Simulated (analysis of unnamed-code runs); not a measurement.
# Configuration-coordinate diagram: N_C–V_Si in SiC

A pair of N on a C site and a Si vacancy (N_C–V_Si) in SiC (F4̄3m), charge −1, in a supercell of 216 atoms. The excited state was held by fixing the occupations (ΔSCF, r²SCAN). Points are runs on the straight line between the two relaxed structures, lines harmonic fits. The two panels have one scale, with a break between them.

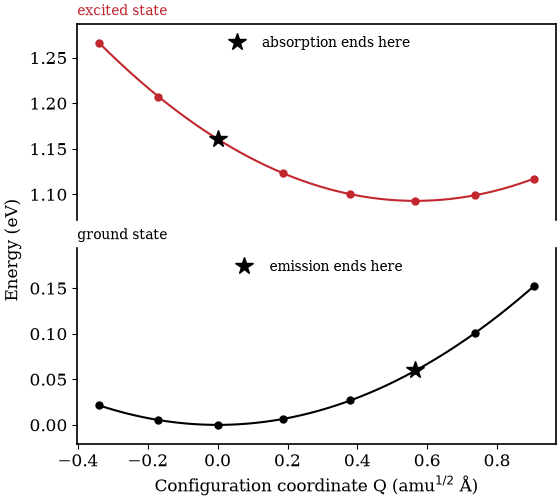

The two minima lie 0.57 amu¹ᐟ² Å apart, and the upper one is 1.09 eV higher. Absorption, straight up from the ground state's minimum, takes 1.16 eV and emission gives back 1.03 eV, so the Stokes shift is 0.13 eV. The zero-phonon line between the minima is at 1.09 eV. The curvatures amount to vibrations of 39 meV below and 42 meV above; with the relaxation energies of 0.06 and 0.07 eV this gives Huang–Rhys factors of 1.5 and 1.6. The diagram follows a single effective mode.

Unless a measurement is named, the values are calculated.

Measured cost of this study's runs, whether or not they are used above, on shared hosts:

| run | level | formula | atoms | charge | k-mesh | cutoff | hardware | runs | wall time |
| --- | --- | --- | --- | --- | --- | --- | --- | --- | --- |
| cell relaxation | r2SCAN | SiC | 2 | 0 | 11×11×11 | 500 eV | 1 × NVIDIA GB200 with 12 threads of Arm Neoverse V2 | 1 | 2.7 s |
| SCF | r2SCAN | SiC | 2 | 0 | 11×11×11 | 500 eV | 1 × NVIDIA GB200 with 12 threads of Arm Neoverse V2 | 1 | 1.6 s |
| SCF | r2SCAN | SiC | 216 | 0 | 1×1×1 | 500 eV | 1 × NVIDIA GB200 with 12 threads of Arm Neoverse V2 | 1 | 1.9 s |
| relaxation of atoms | r2SCAN, spin-polarised | Si107C107N | 215 | -1 | 1×1×1 | 500 eV | 1 × NVIDIA GB200 with 12 threads of Arm Neoverse V2 | 1 | 17 s |
| write-host-input (post-processing) | r2SCAN | SiC | 2 | 0 | – | – | 12 threads of Arm Neoverse V2 | 2 | 0.44 to 0.5 s each |
| SCF | r2SCAN | SiC | 8 | 0 | 3×3×3 | 500 eV | 1 × NVIDIA GB200 with 12 threads of Arm Neoverse V2 | 1 | 1.9 s |
| SCF and fields at the nuclei, from a saved state | r2SCAN, spin-polarised | Si107C107N | 215 | -1 | 1×1×1 | 500 eV | 1 × NVIDIA GB200 with 12 threads of Arm Neoverse V2 | 1 | 16 s |
| SCF, from a saved state | r2SCAN, spin-polarised | Si107C107N | 215 | 0 | 1×1×1 | 500 eV | 1 × NVIDIA GB200 with 12 threads of Arm Neoverse V2 | 1 | 5 s |
| SCF and bands | r2SCAN | SiC | 8 | 0 | 3×3×3 | 500 eV | 1 × NVIDIA GB200 with 12 threads of Arm Neoverse V2 | 1 | 2.3 s |
| place-levels (post-processing) | r2SCAN | Si107C107N | 215 | 0 | – | – | 12 threads of Arm Neoverse V2 | 1 | 0.39 s |
| SCF, from a saved state | r2SCAN, spin-polarised | Si107C107N | 215 | -1 | 1×1×1 | 500 eV | 1 × NVIDIA GB200 with 12 threads of Arm Neoverse V2 | 18 | 3.3 to 6.9 s each |
| relaxation of atoms, from a saved state | r2SCAN, spin-polarised | Si107C107N | 215 | -1 | 1×1×1 | 500 eV | 1 × NVIDIA GB200 with 12 threads of Arm Neoverse V2 | 1 | 12 s |

Each time is that of one step. Some steps read the files of earlier runs, which need not all be listed here.
